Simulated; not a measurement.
# HF/3-21G run of C5H10O2 (4-methyl-1,3-dioxane)

What is the electronic atomisation energy of C5H10O2 (4-methyl-1,3-dioxane) at HF/3-21G? 

Program for the calculation: unnamed code.

25 further runs of the same task are left out: 25 set aside as unsound or not needed. Runs told in other sessions of the task aren't counted.

## (1) Starting point

The species is C5H10O2 (17 atoms), meant as a singlet with charge 0. SMILES: `CC1CCOCO1`. The coordinates come from a PBE0-D4/def2-TZVP relaxation. This is a higher conformer, about 13 kJ/mol above the lowest found by a separate search.

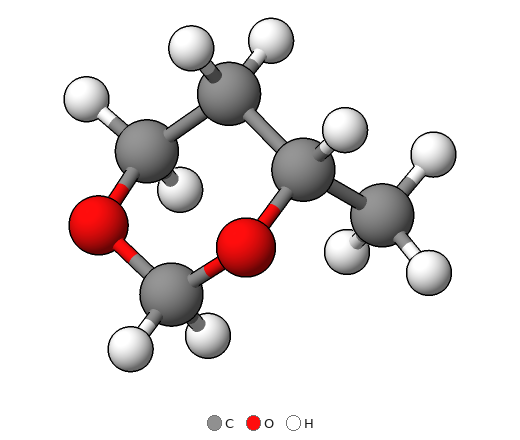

The structure, seen from a chosen angle (carbon grey, oxygen red, hydrogen white).

## (2) The energy at HF/3-21G

Contents of job.yaml:

```yaml
crystal:
  periodic: [false, false, false]
  atoms:
    - symbol: C
      position_ang: [0.210760, -1.632870, -0.724210]
    - symbol: C
      position_ang: [0.886880, -0.297200, -0.462930]
    - symbol: C
      position_ang: [0.070700, 0.907180, -0.926650]
    - symbol: C
      position_ang: [-1.043240, 1.204310, 0.059710]
    - symbol: O
      position_ang: [-0.515170, 1.328310, 1.364660]
    - symbol: C
      position_ang: [0.148030, 0.156820, 1.729980]
    - symbol: O
      position_ang: [1.237200, -0.132500, 0.909770]
    - symbol: H
      position_ang: [0.809890, -2.442320, -0.303440]
    - symbol: H
      position_ang: [-0.791670, -1.692680, -0.296330]
    - symbol: H
      position_ang: [0.119940, -1.796610, -1.800680]
    - symbol: H
      position_ang: [1.848300, -0.296470, -0.982940]
    - symbol: H
      position_ang: [0.727670, 1.779090, -0.980740]
    - symbol: H
      position_ang: [-0.337810, 0.729660, -1.925630]
    - symbol: H
      position_ang: [-1.807030, 0.411500, 0.045760]
    - symbol: H
      position_ang: [-1.538910, 2.148020, -0.172300]
    - symbol: H
      position_ang: [-0.569470, -0.682110, 1.732170]
    - symbol: H
      position_ang: [0.543910, 0.307850, 2.733810]
basis:
  gaussian: {orbitals: 3-21G.json}
output: {orbitals: {seedname: orbitals}}
accuracy: high
hamiltonian: {xc: hf}
```

The basis set 3-21G is read from a file made from the Basis Set Exchange's data (not shown).

Started as:

```console
dft run job.yaml --threads 1 --pin off --max-ram 3480MiB --events-out events.jsonl --progress --plain --runs-dir runs
```

Standard output:

```text
Warning: RAYON_NUM_THREADS=1 ignored (pool sized by the plan → 1); use --threads N
Functional definition: HF
  name "HF"
  exchange = exact_x
  correlation = 0
2109 factors; integrals over basis functions are off by at most 9.4e-9 eV
mean field evaluation 1: about -9328.7516 eV, gradient 3.4e1 eV
mean field evaluation 2: about -9329.5861 eV, gradient 3.4e1 eV
mean field evaluation 4: about -9332.3211 eV, gradient 3.7e0 eV
mean field evaluation 8: about -9332.3583 eV, gradient 1.7e-1 eV
mean field evaluation 16: about -9332.3584 eV, gradient 3.1e-8 eV
mean field -9332.35840598 eV, -342.9578457201 hartree, gradient 3.1e-8 eV, S^2 0.000000; 0 other end points of the search recorded, 0 dependent functions left out
reference -9332.35840598 eV, -342.9578457201 hartree; 28, 28 occupied and 55, 55 virtual orbitals, 2109 factors
Total energy: -9332.35840598 eV, -342.9578457201 hartree
```

Run time: 2.1 s. Hardware: 1 thread of Arm Neoverse V2, shared host; peak memory 0.26 GiB.

## (3) The C atom, same level

Contents of run.yaml:

```yaml
crystal:
  periodic: [false, false, false]
  atoms:
    - {symbol: C, position_ang: [0.000000, 0.000000, 0.000000]}
basis:
  gaussian: {orbitals: 3-21G.json}
magnetization: {spin_polarized: true, initial_magnetization: 2}
hamiltonian: {xc: hf}
accuracy: high
```

The basis set 3-21G is read from a file made from the Basis Set Exchange's data (not shown).

Run the same way, it converges to -37.48107 Eh (log not shown).

## (4) The H atom

Contents of run.yaml:

```yaml
crystal:
  periodic: [false, false, false]
  atoms:
    - {symbol: H, position_ang: [0.000000, 0.000000, 0.000000]}
basis:
  gaussian:
    orbitals: 3-21G.json
accuracy: high
hamiltonian:
  xc: hf
magnetization:
  spin_polarized: true
  initial_magnetization: 1
```

The basis set 3-21G is read from a file made from the Basis Set Exchange's data (not shown).

Run the same way, it converges to -0.49620 Eh (log not shown).

## (5) The O atom, same level

Contents of in.yaml:

```yaml
crystal:
  periodic: [false, false, false]
  atoms:
    - {symbol: O, position_ang: [0.000000, 0.000000, 0.000000]}
basis:
  gaussian:
    orbitals: 3-21G.json
magnetization:
  spin_polarized: true
  initial_magnetization: 2
hamiltonian:
  xc: hf
accuracy: high
```

The basis set 3-21G is read from a file made from the Basis Set Exchange's data (not shown).

Run the same way, it converges to -74.39366 Eh (log not shown).

## (6) Outcome

Level: HF/3-21G.

| quantity | value |
| --- | --- |
| molecule: total energy | -342.95785 Eh |
| molecule: HOMO energy | -11.10 eV |
| molecule: LUMO energy | 6.62 eV |
| molecule: HOMO–LUMO gap | 17.73 eV |
| C atom: total energy | -37.48107 Eh |
| C atom: ⟨S²⟩ | 2.001 |
| H atom: total energy | -0.49620 Eh |
| H atom: ⟨S²⟩ | 0.750 |
| O atom: total energy | -74.39366 Eh |
| O atom: ⟨S²⟩ | 2.001 |
| electronic atomisation energy | 49.067 eV |

Taking the molecule apart into free atoms costs 49.07 eV (1132 kcal/mol), before zero-point energy and without spin-orbit coupling. Hartree–Fock lacks the correlation of the bonding pairs, which as a rule makes this value much too low; in minimal bases other errors can mask that. The basis has no polarisation functions, which makes bonds too weak.
